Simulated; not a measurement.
Geometry relaxation, with input and output: CH8OSi3 (part 1 of 2)

System: CH8OSi3.
Method: RHF/STO-3G.

It belongs to a series of runs on one base structure; here: start relaxed. Figures and captions count atoms from 1; the log counts them from 0 in places.

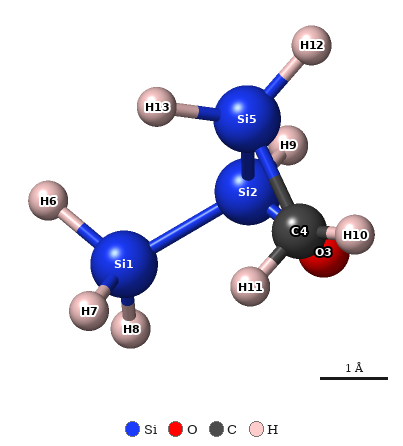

Fig. 1: The input geometry (ball-and-stick view, seen at a tilt; atoms are numbered from 1 in the order of the input). Bond lengths as drawn: C–H 1.06 to 1.16 Å, C–O 1.53 Å, C–Si 1.90 Å, H–Si 1.44 to 1.55 Å, O–Si 1.65 Å and Si–Si 2.19 to 2.20 Å.

Results in brief:

- outcome: converged
- total energy: −26469.8606 eV
- mean-field energy: −26469.8606 eV
- largest force (length of the vector) at the end: 0.014 eV/Å
- hardware: 1 thread of an Arm (aarch64) CPU, shared host
- wall time: 16 s
- peak memory: 0.11 GiB

Input:
```yaml
crystal:
  periodic: [false, false, false]
  atoms:
    - { symbol: Si, position_ang: [-2.0853, 0.2839, -0.3965] }
    - { symbol: Si, position_ang: [-0.1525, -0.7093, -0.7656] }
    - { symbol: O, position_ang: [0.4217, -1.5367, 0.5449] }
    - { symbol: C, position_ang: [1.2409, -0.437, 1.2345] }
    - { symbol: Si, position_ang: [1.5779, 0.5658, -0.3386] }
    - { symbol: H, position_ang: [-2.4112, 1.3193, -1.4988] }
    - { symbol: H, position_ang: [-2.0857, 1.0869, 0.8772] }
    - { symbol: H, position_ang: [-3.2243, -0.6213, -0.3684] }
    - { symbol: H, position_ang: [-0.0549, -1.521, -1.9554] }
    - { symbol: H, position_ang: [2.0581, -0.8215, 1.7799] }
    - { symbol: H, position_ang: [0.5227, 0.0653, 1.9945] }
    - { symbol: H, position_ang: [2.9038, 0.2264, -0.9254] }
    - { symbol: H, position_ang: [1.3093, 2.0646, -0.1675] }
basis:
  gaussian: { orbitals: STO-3G }
hamiltonian:
  xc: hf
relax:
  f_tol: 0.02
  max_steps: 40
scf:
  lower_state_search: "off"
```

Command:
```bash
dft run input.yaml --threads 1 --pin off --max-ram 2048MiB --backend cpu --events-out ev --progress --plain --runs-dir out
```

Log:
```
The last accepted step is kept in [file] (removed where the run ends without a failure and the disk answers)
Engine: dft, aarch64-unknown-linux-gnu
Functional definition: HF
  exchange = exact_x
  correlation = 0
these checks for a lower state are left out or cut short: stability, starts, cluster_reference, orbital_swaps, neighbouring_geometries, increment
608 factors; integrals over basis functions are off by at most 1.2e-5 eV
mean field evaluation 1: about -26465.8024 eV, gradient 2.6e1 eV
mean field evaluation 2: about -26465.9242 eV, gradient 2.6e1 eV
mean field evaluation 4: about -26468.6589 eV, gradient 1.8e0 eV
mean field evaluation 8: about -26468.6764 eV, gradient 2.9e-2 eV
mean field -26468.67644676 eV, -972.7059183050 hartree, gradient 1.2e-6 eV, S^2 0.000000; 0 other end points of the search recorded, 0 dependent functions left out
the calculation of the forces begins
reference -26468.67644676 eV, -972.7059183050 hartree; 32, 32 occupied and 13, 13 virtual orbitals, 608 factors
relax step   1: F+E_penalty+E_count = -26468.67644676 eV  Δ(F+E_penalty+E_count) = +0.000e0 eV  max|allowed force component| = 4.477e0 eV/Å  Δτ_max = 0.0000 Å  (25 SCF iters, accepted)
these checks for a lower state are left out or cut short: stability, starts, cluster_reference, orbital_swaps, neighbouring_geometries, increment
608 factors; integrals over basis functions are off by at most 1.4e-5 eV
mean field evaluation 16: about -26469.6343 eV, gradient 1.7e-1 eV
mean field -26469.63444587 eV, -972.7411241230 hartree, gradient 1.5e-6 eV, S^2 0.000000; 0 other end points of the search recorded, 0 dependent functions left out
[... from here on the field's lines of each further geometry are left out, up to the last ...]
relax step   2: F+E_penalty+E_count = -26469.63444587 eV  Δ(F+E_penalty+E_count) = -9.580e-1 eV  max|allowed force component| = 1.486e0 eV/Å  Δτ_max = 0.1950 Å  (25 SCF iters, accepted)
relax step   3: F+E_penalty+E_count = -26469.77021692 eV  Δ(F+E_penalty+E_count) = -1.358e-1 eV  max|allowed force component| = 4.937e-1 eV/Å  Δτ_max = 0.1210 Å  (18 SCF iters, accepted)
relax step   4: F+E_penalty+E_count = -26469.80926596 eV  Δ(F+E_penalty+E_count) = -3.905e-2 eV  max|allowed force component| = 2.441e-1 eV/Å  Δτ_max = 0.1669 Å  (24 SCF iters, accepted)
relax step   5: F+E_penalty+E_count = -26469.82830993 eV  Δ(F+E_penalty+E_count) = -1.904e-2 eV  max|allowed force component| = 2.734e-1 eV/Å  Δτ_max = 0.1307 Å  (18 SCF iters, accepted)
relax step   6: F+E_penalty+E_count = -26469.85338675 eV  Δ(F+E_penalty+E_count) = -2.508e-2 eV  max|allowed force component| = 1.340e-1 eV/Å  Δτ_max = 0.1829 Å  (24 SCF iters, accepted)
relax step   7: F+E_penalty+E_count = -26469.85814195 eV  Δ(F+E_penalty+E_count) = -4.755e-3 eV  max|allowed force component| = 4.747e-2 eV/Å  Δτ_max = 0.1005 Å  (25 SCF iters, accepted)
relax step   8: F+E_penalty+E_count = -26469.85978623 eV  Δ(F+E_penalty+E_count) = -1.644e-3 eV  max|allowed force component| = 2.694e-2 eV/Å  Δτ_max = 0.0363 Å  (18 SCF iters, accepted)
relax step   9: F+E_penalty+E_count = -26469.86012800 eV  Δ(F+E_penalty+E_count) = -3.418e-4 eV  max|allowed force component| = 2.289e-2 eV/Å  Δτ_max = 0.0199 Å  (19 SCF iters, accepted)
relax step  10: F+E_penalty+E_count = -26469.86030909 eV  Δ(F+E_penalty+E_count) = -1.811e-4 eV  max|allowed force component| = 1.904e-2 eV/Å  Δτ_max = 0.0298 Å  (18 SCF iters, accepted)
relax step  11: F+E_penalty+E_count = -26469.86037676 eV  Δ(F+E_penalty+E_count) = -6.767e-5 eV  max|allowed force component| = 2.125e-2 eV/Å  Δτ_max = 0.0200 Å  (19 SCF iters, accepted)
relax step  12: F+E_penalty+E_count = -26469.86045928 eV  Δ(F+E_penalty+E_count) = -8.252e-5 eV  max|allowed force component| = 2.711e-2 eV/Å  Δτ_max = 0.0264 Å  (19 SCF iters, accepted)
the calculation of the forces begins
reference -26469.86053222 eV, -972.7494326433 hartree; 32, 32 occupied and 13, 13 virtual orbitals, 608 factors
relax step  13: F+E_penalty+E_count = -26469.86053222 eV  Δ(F+E_penalty+E_count) = -7.295e-5 eV  max|allowed force component| = 2.087e-2 eV/Å  Δτ_max = 0.0085 Å  (20 SCF iters, accepted)
these checks for a lower state are left out or cut short: stability, starts, cluster_reference, orbital_swaps, neighbouring_geometries, increment
608 factors; integrals over basis functions are off by at most 1.1e-5 eV
mean field -26469.86060134 eV, -972.7494351833 hartree, gradient 1.4e-6 eV, S^2 0.000000; 0 other end points of the search recorded, 0 dependent functions left out
the calculation of the forces begins
reference -26469.86060134 eV, -972.7494351833 hartree; 32, 32 occupied and 13, 13 virtual orbitals, 608 factors
relax step  14: F+E_penalty+E_count = -26469.86060134 eV  Δ(F+E_penalty+E_count) = -6.912e-5 eV  max|allowed force component| = 1.098e-2 eV/Å  Δτ_max = 0.0190 Å  (19 SCF iters, accepted)
```

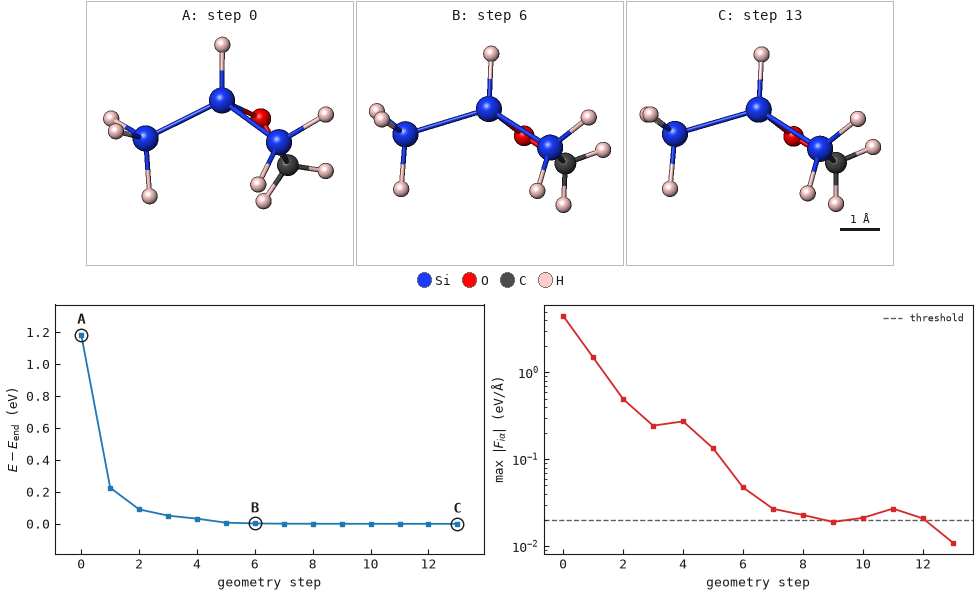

Fig. 2: Frames of the relaxation (ball-and-stick view, seen at a tilt) above the curves, on which the letters mark them (the first geometry is step 0 here and step 1 in the log).

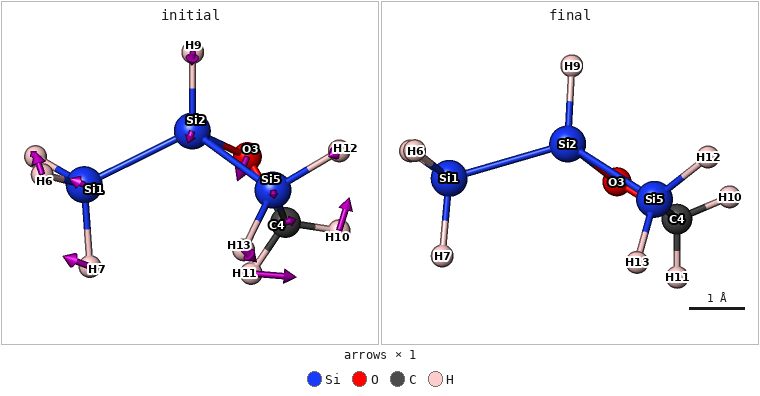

Fig. 3: Before (left) and after (right) the relaxation, at one scale (ball-and-stick view, seen at a tilt). The pink arrows give the displacements, at true length. After 13 geometry steps the energy has fallen by 1.184 eV. Largest force component: 4.5 eV/Å at the start, 0.011 eV/Å at the end. The atom that moves furthest after the best rigid fit is H11 (0.84 Å). Largest moves by element: H 0.84 Å, O 0.50 Å, Si 0.32 Å, C 0.22 Å. Distances before and after: Si1–H6 1.547 → 1.424 Å, Si5–H13 1.532 → 1.425 Å, Si1–H7 1.506 → 1.423 Å, Si2–O3 1.653 → 1.733 Å. Among the angles that change: Si1–Si2–Si5 113.4° → 123.4°, Si1–Si2–H9 116.8° → 109.2°, H12–Si5–H13 115.0° → 109.0°. (Atoms are counted from 1 in the order of the input.)

```
Total energy: -26469.86060134 eV, -972.7494351833 hartree
Atom 0 at    -2.312383     0.338342    -0.607196 Å, force    -0.001592    -0.002970     0.000838 eV/Å
Atom 1 at    -0.236832    -0.535134    -0.605105 Å, force    -0.000528    -0.003570     0.005228 eV/Å
Atom 2 at     0.207818    -1.258442     0.905999 Å, force    -0.002018     0.001779    -0.006674 eV/Å
Atom 3 at     1.429555    -0.547025     1.260943 Å, force     0.003295    -0.008731    -0.010975 eV/Å
Atom 4 at     1.591085     0.658420    -0.193310 Å, force    -0.006442     0.009058     0.004988 eV/Å
Atom 5 at    -2.549002     1.020115    -1.834545 Å, force    -0.001634     0.000777    -0.001076 eV/Å
Atom 6 at    -2.480927     1.276256     0.449585 Å, force    -0.001242     0.001336     0.000002 eV/Å
Atom 7 at    -3.304120    -0.673679    -0.469913 Å, force     0.007639     0.003308    -0.000269 eV/Å
Atom 8 at    -0.133202    -1.503903    -1.651197 Å, force     0.000482    -0.001990     0.000480 eV/Å
Atom 9 at     2.260796    -1.252025     1.354007 Å, force    -0.003449    -0.000194     0.006395 eV/Å
Atom 10 at     1.316086    -0.071197     2.239201 Å, force     0.002703     0.004175     0.004524 eV/Å
Atom 11 at     2.755591     0.480054    -0.993856 Å, force     0.001977    -0.000697    -0.003201 eV/Å
Atom 12 at     1.476036     2.033617     0.160188 Å, force     0.000808    -0.002280    -0.000260 eV/Å
Dipole moment:     0.093523     0.321936    -0.328635 e Å
Checks for a lower state left out: stability, starts, cluster_reference, orbital_swaps, neighbouring_geometries, increment
```

Trajectory as extended XYZ (Å, eV, eV/Å), 14 frames, from step=1 to step=14:
```
13
Properties=species:S:1:pos:R:3:forces:R:3 step=1 energy=-26468.67645
Si   -2.0853    0.2839   -0.3965   -2.7102   3.0998  -0.4741
Si   -0.1525   -0.7093   -0.7656    0.3121   0.6026  -3.2279
O     0.4217   -1.5367    0.5449    2.4235   0.1143   4.0240
C     1.2409   -0.4370    1.2345   -4.4765  -0.3123  -0.7172
Si    1.5779    0.5658   -0.3386    0.8431   2.7742   0.1628
H    -2.4112    1.3193   -1.4988    0.7606  -2.0214   1.9686
H    -2.0857    1.0869    0.8772    0.1265  -1.3042  -1.6880
H    -3.2243   -0.6213   -0.3684    0.7434   0.4658   0.0885
H    -0.0549   -1.5210   -1.9554   -0.5244   0.1198   0.4119
H     2.0581   -0.8215    1.7799    1.2369  -0.9738   0.8464
H     0.5227    0.0653    1.9945    1.8591  -0.7776  -1.6564
H     2.9038    0.2264   -0.9254   -1.5125   0.6501   0.6229
H     1.3093    2.0646   -0.1675    0.9184  -2.4373  -0.3614
13
Properties=species:S:1:pos:R:3:forces:R:3 step=2 energy=-26469.63445
Si   -2.1555    0.3069   -0.4755    0.7243  -0.9339   0.7765
Si   -0.1320   -0.6742   -0.7839   -1.4864   0.1913  -1.3624
O     0.3615   -1.4840    0.6277    1.0086   0.4075   1.0411
C     1.2396   -0.4556    1.2245   -0.8416  -0.2211   0.2435
Si    1.5673    0.6559   -0.2839    0.6403  -0.7648  -0.1305
H    -2.3811    1.2293   -1.4990   -0.3414   0.6027  -0.5442
H    -2.0738    0.9806    0.7738   -0.2120   0.2491  -0.0529
H    -3.2358   -0.6191   -0.3873    0.0297   0.0818  -0.1732
H    -0.2309   -1.5866   -1.9031    0.3933   0.3719   0.3562
H     2.0697   -0.9373    1.7468    0.0811   0.1184  -0.1586
H     0.6706    0.1094    1.9822    0.2585  -0.2897  -0.0763
H     2.8262    0.3803   -0.8849    0.0460  -0.0587  -0.0939
H     1.4946    2.0597   -0.1226   -0.3005   0.2456   0.1746
13
Properties=species:S:1:pos:R:3:forces:R:3 step=3 energy=-26469.77022
Si   -2.1823    0.3157   -0.4785    0.1077  -0.2857   0.2965
Si   -0.1652   -0.6625   -0.7676   -0.0717   0.2214  -0.4783
O     0.3877   -1.4657    0.6524    0.0280  -0.0852   0.4937
C     1.2674   -0.4580    1.2423   -0.1000  -0.1078  -0.0912
Si    1.5906    0.6159   -0.2883    0.0330  -0.0818   0.0613
H    -2.4521    1.2421   -1.5117   -0.0360   0.1688  -0.2585
H    -2.1792    1.0352    0.7503   -0.0239   0.0177  -0.0275
H    -3.2542   -0.6194   -0.4294    0.0217  -0.0264  -0.0492
H    -0.1632   -1.5545   -1.8933    0.0030   0.1246   0.2083
H     2.1237   -0.9415    1.7210   -0.0456   0.0232  -0.0838
H     0.7353    0.0918    2.0292    0.1146  -0.0525  -0.0432
H     2.8450    0.3464   -0.9023    0.0123  -0.0320  -0.0851
H     1.4670    2.0199   -0.1093   -0.0431   0.1158   0.0570
```
